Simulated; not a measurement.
# C₃H₇NSi (SMILES C#C[SiH2]CN): what the fields show

```xyz
12

C    -2.1919    0.9198    1.4828
C    -1.2771    0.1676    1.1976
Si    0.1167   -0.9486    0.7322
C     0.7669   -0.4548   -0.9801
N     1.2138    0.9361   -0.9809
H    -3.0004    1.5797    1.7406
H     1.1819   -0.8351    1.7657
H    -0.3915   -2.3515    0.6963
H     1.6308   -1.1148   -1.1807
H     0.0011   -0.7167   -1.7443
H     0.4288    1.5642   -0.8059
H     1.5977    1.1989   -1.8890
```

Method: RKS B3LYP/def2-SVP.

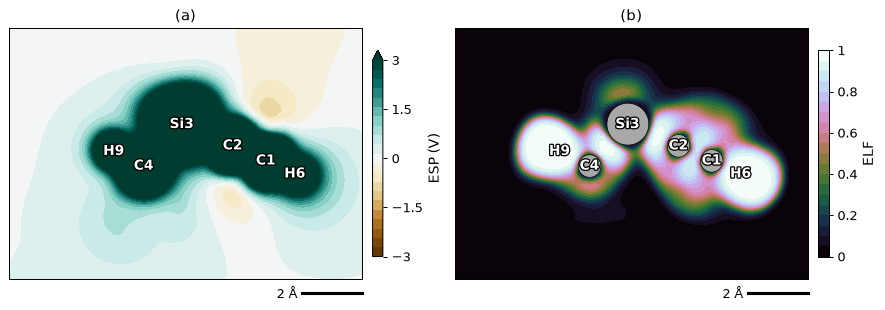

Figure 1. (a) electrostatic potential; (b) ELF on the plane of atoms Si3, C4 and H9. Grey discs cover the atomic cores in the ELF map.

Q: What does the map show?

A: Atoms in the plane: C, Si and H.
C–C (1.22 Å): the ELF peaks at about 0.85 between the atoms (a short, multiple covalent bond).
C–Si (1.85 Å): the ELF peaks at about 0.95 between the atoms, as expected for a shared electron pair.
C–Si (1.90 Å): the ELF peaks at about 1 between the atoms; a covalent bond.
C–H (1.08 Å): the ELF climbs to about 1 towards the hydrogen, as it does in any bond to H (a covalent bond by its length).
In this plane, outside the dense part of the molecule, the potential is most negative (−0.9 V) near C1.

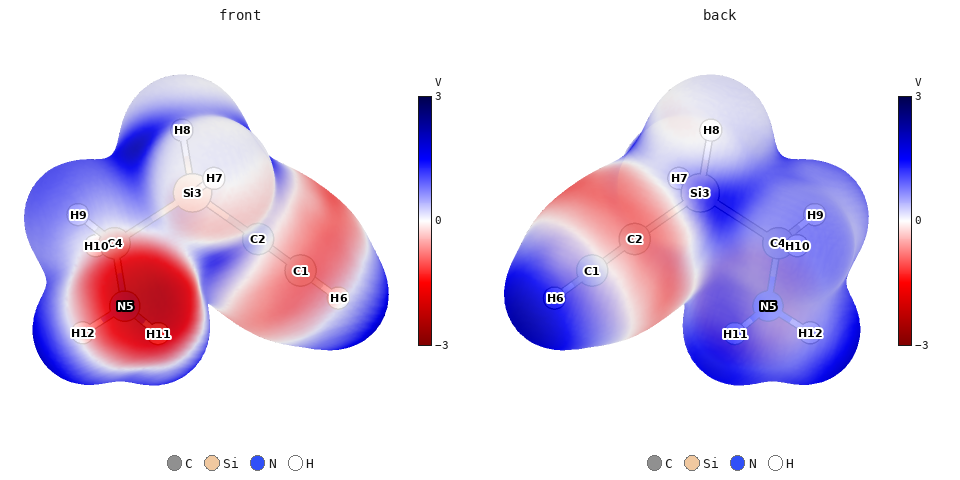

Figure 2. The electrostatic potential painted on the density surface at 0.004 e/bohr³, seen from the front and from behind; red is negative and blue positive.

Q: Describe the electrostatic potential map.

A: The most negative region (about −2.1 V, or −48 kcal/mol for a unit charge) lies over N5, the most positive (about +2.1 V, or +48 kcal/mol for a unit charge) over H6. N5 is a likely acceptor of a hydrogen bond.

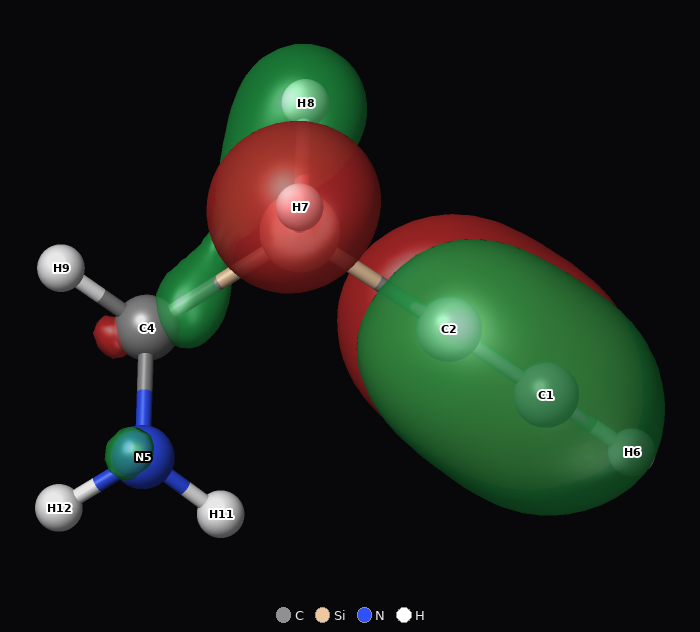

Figure 3. The HOMO−1 at ±0.08 Å⁻³ᐟ² (green and red are the two phases), seen across its widest extent.

Q: Where does this orbital lie, and at what energy?

A: By Hirshfeld shares it lies mainly on C1 (about 40 %) and C2 (about 40 %); π-bonding across C1–C2. Its energy is −7.76 eV.

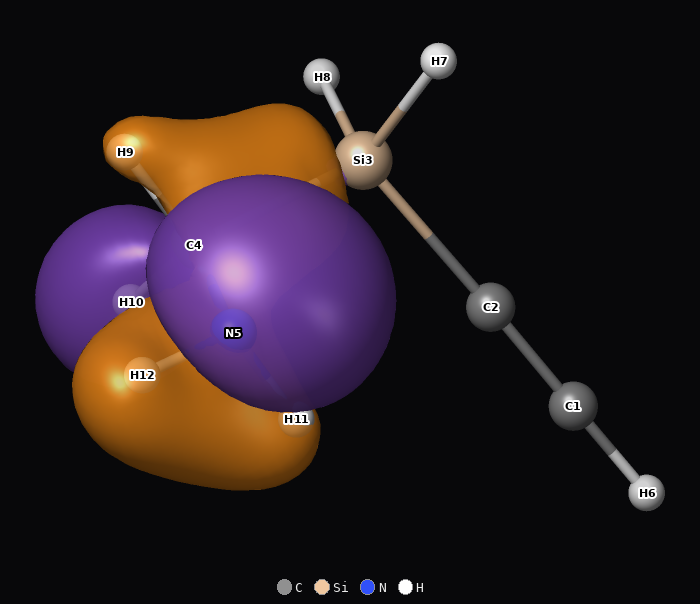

Figure 4. The HOMO at ±0.1 Å⁻³ᐟ² (orange and purple are the two phases), seen at a tilt.

Q: Where does this orbital lie, and at what energy?

A: It lies mainly on N5 (about 65 %), C4 (about 10 %) and H10 (about 5 %). Its energy is −6.42 eV.

Run time: the B3LYP/def2-SVP relaxation behind this (12 atoms in its input) took 20 s of wall time on 2 threads of Arm Neoverse V2, with a peak memory of 0.23 GiB. Launch command: `dft run input.yaml --threads 2 --pin off --max-ram 3072MiB --backend cpu --events-out ev --progress --plain --runs-dir out`. The host was shared with other jobs. The program was a development build.
